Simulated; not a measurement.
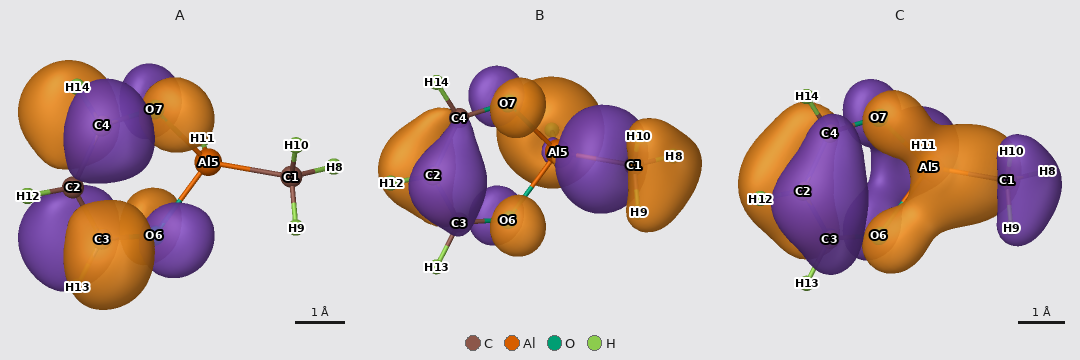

C4H7AlO2. Three frontier orbitals at ±0.08 Å⁻³ᐟ² (orange and purple are the two phases), in no order.

Geometry: B3LYP-D3(BJ)/def2-SVP.

Method: isolated molecule in a Gaussian basis; Kohn-Sham density functional theory, functional PBE0.

```yaml
atoms:
  - { symbol: C, position_ang: [1.4051, -2.8746, 0.6959] }
  - { symbol: C, position_ang: [-1.2143, 0.6380, -0.4860] }
  - { symbol: C, position_ang: [-1.8606, -0.5761, -0.2214] }
  - { symbol: C, position_ang: [0.1243, 0.6767, -0.8967] }
  - { symbol: Al, position_ang: [0.4235, -2.1453, -0.8360] }
  - { symbol: O, position_ang: [-1.3372, -1.7303, -0.3172] }
  - { symbol: O, position_ang: [0.8755, -0.3336, -1.0701] }
  - { symbol: H, position_ang: [1.9197, -3.8206, 0.4574] }
  - { symbol: H, position_ang: [0.7312, -3.0765, 1.5472] }
  - { symbol: H, position_ang: [2.1736, -2.1678, 1.0556] }
  - { symbol: H, position_ang: [0.3689, -2.8290, -2.2648] }
  - { symbol: H, position_ang: [-1.7643, 1.5716, -0.3707] }
  - { symbol: H, position_ang: [-2.9166, -0.5508, 0.1012] }
  - { symbol: H, position_ang: [0.5869, 1.6606, -1.0909] }
```

Order the three orbitals by energy and name them.

C is the HOMO−1 (−8.15 eV). By Hirshfeld shares it lies mainly on C2 (about 25 %), C1 (about 15 %), Al5 (about 10 %), C3 (about 10 %), C4 (about 10 %), O6 (about 10 %) and O7 (about 10 %). B is the HOMO (−7.16 eV). It lies mainly on C1 (about 25 %), H11 (about 20 %), Al5 (about 15 %), C2 (about 10 %), O7 (about 5 %) and O6 (about 5 %). A is the LUMO (−2.47 eV). Its weight (Hirshfeld) is mainly on C4 (about 25 %), C3 (about 25 %), O7 (about 15 %) and O6 (about 15 %).

What is the HOMO–LUMO gap?

4.69 eV between the orbital energies.

Time and hardware: the run behind this (14 atoms in its input) took 6.9 s (wall time) on 2 threads of Intel Xeon 6975P-C (Granite Rapids). Command: `dft run input.yaml --threads 2 --pin off --max-ram 5220MiB --events-out events.jsonl --progress --plain --runs-dir runs`. The host was shared with other jobs. The program was a development build.
